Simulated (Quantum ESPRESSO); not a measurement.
# Band extrema and thermoelectric coefficients of Ag3SF (invented, antiperovskite type)

Aim: where do the bands of Ag3SF (invented, antiperovskite type) have their extrema, how heavy are electrons and holes, and what Seebeck coefficient follows?

Program: Quantum ESPRESSO 7.5. Level of theory: DFT PBEsol, scalar-relativistic, plane waves, GBRV ultrasoft pseudopotentials. Results are calculated unless marked as measured.

**1. Set-up**

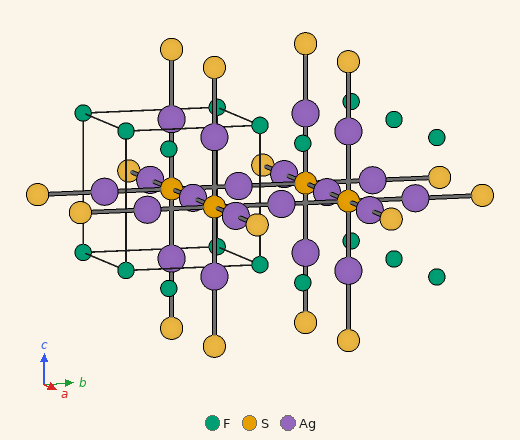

Start, viewed slightly off an axis; fluorine teal, sulfur orange, silver purple. 2×2×1 cells are drawn. Some periodic images of atoms are drawn too.

**2. A first look on a coarse mesh**

A cheap first run: it tells metal from semiconductor and sets the mesh and the occupations of what follows.

probe.in

```
&control
   calculation = 'scf'
   prefix = 'x'
   outdir = './tmp'
   pseudo_dir = './pseudo'
   tprnfor = .true.
   tstress = .true.
   verbosity = 'high'
/
&system
   ibrav = 0
   nat = 5
   ntyp = 3
   ecutwfc = 45.0
   ecutrho = 270.0
   occupations = 'smearing'
   smearing = 'gaussian'
   degauss = 0.01
/
&electrons
   conv_thr = 1.0d-07
   mixing_beta = 0.7
   electron_maxstep = 100
/
ATOMIC_SPECIES
 F      18.9984  F.upf
 S      32.0600  S.upf
 Ag    107.8682  Ag.upf
CELL_PARAMETERS angstrom
     5.980000000    0.000000000    0.000000000
     0.000000000    5.980000000    0.000000000
     0.000000000    0.000000000    5.980000000
ATOMIC_POSITIONS crystal
 F      0.000000000   0.000000000   0.000000000
 S      0.500000000   0.500000000   0.500000000
 Ag     0.500000000   0.500000000   0.000000000
 Ag     0.500000000   0.000000000   0.500000000
 Ag     0.000000000   0.500000000   0.500000000
K_POINTS automatic
 4 4 4 0 0 0
```

Started as:

```bash
$ OMP_NUM_THREADS=1 mpirun -n 4 pw.x -nk 4 -in probe.in > probe.out
```

Log:

```text
Program PWSCF v.7.5

     This program is part of the open-source Quantum ESPRESSO suite
     for quantum simulation of materials; please cite
         "P. Giannozzi et al., J. Phys.:Condens. Matter 21 395502 (2009);
         "P. Giannozzi et al., J. Phys.:Condens. Matter 29 465901 (2017);
         "P. Giannozzi et al., J. Chem. Phys. 152 154105 (2020);
     in publications or presentations arising from this work. More details at

     Message from routine setup:
     using ibrav=0 with symmetry is DISCOURAGED, use correct ibrav instead

     G-vector sticks info
     --------------------
     sticks:   dense  smooth     PW     G-vecs:    dense   smooth      PW
     Sum        2749    1829    517               108143    58893    9045

     Using Slab Decomposition

     bravais-lattice index     =            0
     lattice parameter (alat)  =      11.3006  a.u.
     unit-cell volume          =    1443.1124 (a.u.)^3
     number of atoms/cell      =            5
     number of atomic types    =            3
     number of electrons       =        70.00
     number of Kohn-Sham states=           42
     kinetic-energy cutoff     =      45.0000  Ry
     charge density cutoff     =     270.0000  Ry
     scf convergence threshold =      1.0E-07
     mixing beta               =       0.7000
     number of iterations used =            8  plain     mixing
     Exchange-correlation= SLA  PW   PSX  PSC
                           (   1   4  10   8   0   0   0)

     celldm(1)=  11.300562  celldm(2)=   0.000000  celldm(3)=   0.000000
     celldm(4)=   0.000000  celldm(5)=   0.000000  celldm(6)=   0.000000

     crystal axes: (cart. coord. in units of alat)
               a(1) = (   1.000000   0.000000   0.000000 )
               a(2) = (   0.000000   1.000000   0.000000 )
               a(3) = (   0.000000   0.000000   1.000000 )

     reciprocal axes: (cart. coord. in units 2 pi/alat)
               b(1) = (  1.000000  0.000000  0.000000 )
               b(2) = (  0.000000  1.000000  0.000000 )
               b(3) = (  0.000000  0.000000  1.000000 )

     PseudoPot. # 1 for F  read from file:
     ./pseudo/F.upf
     Pseudo is Ultrasoft, Zval =  7.0
     Using radial grid of  799 points,  4 beta functions with:
                l(1) =   0
                l(2) =   0
                l(3) =   1
                l(4) =   1
     Q(r) pseudized with  8 coefficients,  rinner =    0.950   0.950   0.950

     PseudoPot. # 2 for S  read from file:
     ./pseudo/S.upf
     Pseudo is Ultrasoft + core correction, Zval =  6.0
     Using radial grid of  907 points,  6 beta functions with:
                l(1) =   0
                l(2) =   0
                l(3) =   1
                l(4) =   1
                l(5) =   2
                l(6) =   2
     Q(r) pseudized with  8 coefficients,  rinner =    1.300   1.300   1.300
                                                       1.300   1.300

     PseudoPot. # 3 for Ag read from file:
     ./pseudo/Ag.upf
     Pseudo is Ultrasoft + core correction, Zval = 19.0
     Using radial grid of  887 points,  6 beta functions with:
                l(1) =   0
                l(2) =   0
                l(3) =   1
                l(4) =   1
                l(5) =   2
                l(6) =   2
     Q(r) pseudized with  6 coefficients,  rinner =    1.300   1.300   1.300
                                                       1.300   1.300

     atomic species   valence    mass     pseudopotential
     F                 7.00    18.99840     F ( 1.00)
     S                 6.00    32.06000     S ( 1.00)
     Ag               19.00   107.86820     Ag( 1.00)

     48 Sym. Ops., with inversion, found

                                    s                        frac. trans.

      isym =  1     identity

 cryst.   s( 1) = (     1          0          0      )
                  (     0          1          0      )
                  (     0          0          1      )

 cart.    s( 1) = (  1.0000000  0.0000000  0.0000000 )
                  (  0.0000000  1.0000000  0.0000000 )
                  (  0.0000000  0.0000000  1.0000000 )

      isym =  2     180 deg rotation - cart. axis [0,0,1]

 cryst.   s( 2) = (    -1          0          0      )
                  (     0         -1          0      )
                  (     0          0          1      )

 cart.    s( 2) = ( -1.0000000  0.0000000  0.0000000 )
                  (  0.0000000 -1.0000000  0.0000000 )
                  (  0.0000000  0.0000000  1.0000000 )

      isym =  3     180 deg rotation - cart. axis [0,1,0]

 cryst.   s( 3) = (    -1          0          0      )
                  (     0          1          0      )
                  (     0          0         -1      )

 cart.    s( 3) = ( -1.0000000  0.0000000  0.0000000 )
                  (  0.0000000  1.0000000  0.0000000 )
                  (  0.0000000  0.0000000 -1.0000000 )

      isym =  4     180 deg rotation - cart. axis [1,0,0]

 cryst.   s( 4) = (     1          0          0      )
                  (     0         -1          0      )
                  (     0          0         -1      )

 cart.    s( 4) = (  1.0000000  0.0000000  0.0000000 )
                  (  0.0000000 -1.0000000  0.0000000 )
                  (  0.0000000  0.0000000 -1.0000000 )

      isym =  5     180 deg rotation - cart. axis [1,1,0]

 cryst.   s( 5) = (     0          1          0      )
[...]
cart.    s( 5) = (  0.0000000  1.0000000  0.0000000 )
[...]
isym =  6     180 deg rotation - cart. axis [1,-1,0]

 cryst.   s( 6) = (     0         -1          0      )
[...]
cart.    s( 6) = (  0.0000000 -1.0000000  0.0000000 )
[...]
isym =  7      90 deg rotation - cart. axis [0,0,-1]

 cryst.   s( 7) = (     0         -1          0      )
[...]
cart.    s( 7) = (  0.0000000  1.0000000  0.0000000 )
[...]
isym =  8      90 deg rotation - cart. axis [0,0,1]

 cryst.   s( 8) = (     0          1          0      )
[...]
cart.    s( 8) = (  0.0000000 -1.0000000  0.0000000 )
[...]
isym =  9     180 deg rotation - cart. axis [1,0,1]

 cryst.   s( 9) = (     0          0          1      )
[...]
cart.    s( 9) = (  0.0000000  0.0000000  1.0000000 )
[...]
isym = 10     180 deg rotation - cart. axis [-1,0,1]

 cryst.   s(10) = (     0          0         -1      )
[...]
cart.    s(10) = (  0.0000000  0.0000000 -1.0000000 )
[...]
-2.0006  -1.9990  -1.8695  -1.8498  -1.8442  -1.7892  -1.7892  -1.7718
    -1.7523  -1.7523  -1.7172  -1.7143  -1.6723  -0.7477  -0.7158  -0.7158
     0.6617   0.8383   0.8383   1.2949   2.7077   3.0565   6.2151   6.3832
     6.3832   7.1876

     occupation numbers
     1.0000   1.0000   1.0000   1.0000   1.0000   1.0000   1.0000   1.0000
[...]
0.0000   0.0000

          k = 0.0000 0.0000-0.5000 (  7368 PWs)   bands (ev):

[...]
6.7186   6.9482

     occupation numbers
[...]
0.0000   0.0000

          k = 0.0000 0.2500 0.2500 (  7335 PWs)   bands (ev):

[...]
6.5893   6.7505

     occupation numbers
[...]
0.0000   0.0000

          k = 0.0000 0.2500-0.5000 (  7364 PWs)   bands (ev):

[...]
6.6230   6.6418

     occupation numbers
[...]
0.0000   0.0000

          k = 0.0000-0.5000-0.5000 (  7380 PWs)   bands (ev):

[...]
6.3764   6.7614

     occupation numbers
[...]
0.0000   0.0000

          k = 0.2500 0.2500 0.2500 (  7334 PWs)   bands (ev):

[...]
5.5346   7.7104

     occupation numbers
[...]
0.0000   0.0000

          k = 0.2500 0.2500-0.5000 (  7354 PWs)   bands (ev):

[...]
5.4525   7.1669

     occupation numbers
[...]
0.0000   0.0000

          k = 0.2500-0.5000-0.5000 (  7384 PWs)   bands (ev):

[...]
5.1273   6.5572

     occupation numbers
[...]
0.0000   0.0000

          k =-0.5000-0.5000-0.5000 (  7400 PWs)   bands (ev):

[...]
-2.7549  -1.8783  -1.8783  -1.8783  -1.8627  -1.8260  -1.8260  -1.8260
    -1.7413  -1.7413  -1.6935  -1.6935  -1.6935  -0.2653  -0.2653  -0.2653
     0.7835   0.7835   0.7835   4.1186   4.1186   4.1186   4.4521   4.4521
     4.4521   5.9041

     occupation numbers
     1.0000   1.0000   1.0000   1.0000   1.0000   1.0000   1.0000   1.0000
     1.0000   1.0000   1.0000   1.0000   1.0000   1.0000   1.0000   1.0000
     1.0000   1.0000   1.0000   1.0000   1.0000   1.0000   1.0000   1.0000
     1.0000   1.0000   1.0000   1.0000   1.0000   1.0000   1.0000   1.0000
     0.9987   0.9987   0.9987   0.0000   0.0000   0.0000   0.0000   0.0000
     0.0000   0.0000

     the Fermi energy is     1.0732 ev

!    total energy              =    -958.72121557 Ry
     estimated scf accuracy    <          5.0E-09 Ry
     smearing contrib. (-TS)   =      -0.00069233 Ry
     internal energy E=F+TS    =    -958.72052325 Ry

     The total energy is F=E-TS. E is the sum of the following terms:
     one-electron contribution =    -805.03298287 Ry
     hartree contribution      =     407.09909614 Ry
     xc contribution           =    -102.97422945 Ry
     ewald contribution        =    -457.81240708 Ry

     convergence has been achieved in  17 iterations

     Forces acting on atoms (cartesian axes, Ry/au):

     atom    1 type  1   force =     0.00000000    0.00000000    0.00000000
     atom    2 type  2   force =     0.00000000    0.00000000    0.00000000
     atom    3 type  3   force =     0.00000000    0.00000000    0.00000000
     atom    4 type  3   force =     0.00000000    0.00000000    0.00000000
     atom    5 type  3   force =     0.00000000    0.00000000    0.00000000
     The non-local contrib.  to forces
     atom    1 type  1   force =     0.00000000    0.00000000    0.00000000
     atom    2 type  2   force =     0.00000000    0.00000000    0.00000000
     atom    3 type  3   force =     0.00000000    0.00000000    0.00000000
     atom    4 type  3   force =     0.00000000    0.00000000    0.00000000
     atom    5 type  3   force =     0.00000000    0.00000000    0.00000000
     The ionic contribution  to forces
     atom    1 type  1   force =    -0.00000000   -0.00000000   -0.00000000
     atom    2 type  2   force =     0.00000000    0.00000000    0.00000000
     atom    3 type  3   force =     0.00000000    0.00000000   -0.00000000
     atom    4 type  3   force =     0.00000000   -0.00000000    0.00000000
     atom    5 type  3   force =    -0.00000000    0.00000000    0.00000000
     The local contribution  to forces
     atom    1 type  1   force =    -0.00000000    0.00000000   -0.00000000
[...]
The core correction contribution to forces
[...]
The Hubbard contrib.    to forces
[...]
atom    3 type  3   force =     0.00000000    0.00000000    0.00000000
     atom    4 type  3   force =     0.00000000    0.00000000    0.00000000
     atom    5 type  3   force =     0.00000000    0.00000000    0.00000000
     The SCF correction term to forces
     atom    1 type  1   force =    -0.00000000   -0.00000000   -0.00000000
     atom    2 type  2   force =    -0.00000000    0.00000000    0.00000000
     atom    3 type  3   force =    -0.00000000    0.00000000    0.00000000
     atom    4 type  3   force =    -0.00000000    0.00000000   -0.00000000
     atom    5 type  3   force =    -0.00000000   -0.00000000    0.00000000

     Total force =     0.000000     Total SCF correction =     0.000000

     Computing stress (Cartesian axis) and pressure

          total   stress  (Ry/bohr**3)                   (kbar)     P=      -67.62
  -0.00045969   0.00000000   0.00000000          -67.62        0.00        0.00
   0.00000000  -0.00045969   0.00000000            0.00      -67.62        0.00
   0.00000000   0.00000000  -0.00045969            0.00        0.00      -67.62

     kinetic stress (kbar)  15321.12      0.00      0.00
                                0.00  15321.12      0.00
                                0.00      0.00  15321.12

     local   stress (kbar) -12553.85     -0.00     -0.00
                               -0.00 -12553.85     -0.00
                               -0.00     -0.00 -12553.85

     nonloc. stress (kbar)   2106.44      0.00      0.00
                                0.00   2106.44      0.00
                                0.00      0.00   2106.44

     hartree stress (kbar)  13832.68     -0.00      0.00
                               -0.00  13832.68      0.00
                                0.00      0.00  13832.68

     exc-cor stress (kbar)  -2489.69     -0.00      0.00
                               -0.00  -2489.69     -0.00
                                0.00     -0.00  -2489.69

     corecor stress (kbar)   -728.47     -0.00     -0.00
                               -0.00   -728.47     -0.00
                               -0.00     -0.00   -728.47

     ewald   stress (kbar) -15555.85     -0.00     -0.00
                               -0.00 -15555.85     -0.00
                               -0.00     -0.00 -15555.85

     hubbard stress (kbar)      0.00      0.00      0.00
                                0.00      0.00      0.00
                                0.00      0.00      0.00

     DFT-D   stress (kbar)      0.00      0.00      0.00
[...]
XDM     stress (kbar)      0.00      0.00      0.00
[...]
dft-nl  stress (kbar)      0.00      0.00      0.00
                                0.00      0.00      0.00
                                0.00      0.00      0.00

     TS-vdW  stress (kbar)      0.00      0.00      0.00
                                0.00      0.00      0.00
                                0.00      0.00      0.00

     MDB     stress (kbar)      0.00      0.00      0.00
                                0.00      0.00      0.00
                                0.00      0.00      0.00

     3D-RISM stress (kbar)      0.00      0.00      0.00
                                0.00      0.00      0.00
                                0.00      0.00      0.00

     Writing all to output data dir ./tmp/x.save/ :
     XML data file, charge density, pseudopotentials, collected wavefunctions

   JOB DONE.
```

Run time: 37 s. Hardware: 4 MPI ranks of Arm Neoverse V1, shared host; peak memory 0.23 GiB; 2.4 min of CPU time.

Numbers from this step:

```
free energy                  : -13044.0666 eV
energy per atom              : -2608.8124 eV
volume per atom              : 42.77 Å³
pressure                     : -6.762 GPa
gap on the ground-state mesh : 0 eV
```

The cell starts stretched (-6.8 GPa), and the mesh shows no gap.

(Part 1 of 7 ends here.)

[Launcher and loader lines and one remark on files are left out of these logs.]

[Logs are printed without paths, hosts, clocks, repeated set-up lines and the standing remarks that a program may print on its own settings, such as how far it seeks lower states.]

[Hosts, paths, dates, database ids (printed as entryN), source tags and the programs' standing remarks are cut or masked in the printed files.]
